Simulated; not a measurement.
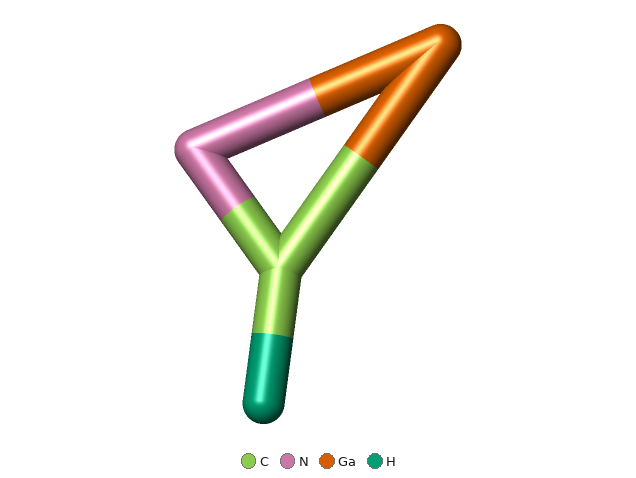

State: neutral, doublet. Computed geometry: PBE0-D4/def2-TZVP optimisation. No frequency run is at hand to confirm it as a minimum. Properties computed with UKS B3LYP-D4/def2-TZVPP.

Estimate the ⟨S²⟩ of the determinant.

Answer. 0.754.

Run time: the B3LYP-D4/def2-TZVPP run behind this (4 atoms in its input) took 2.3 s of wall time on 2 threads of Arm Neoverse V2. The host was shared, so the time is rough. The program was a development build.
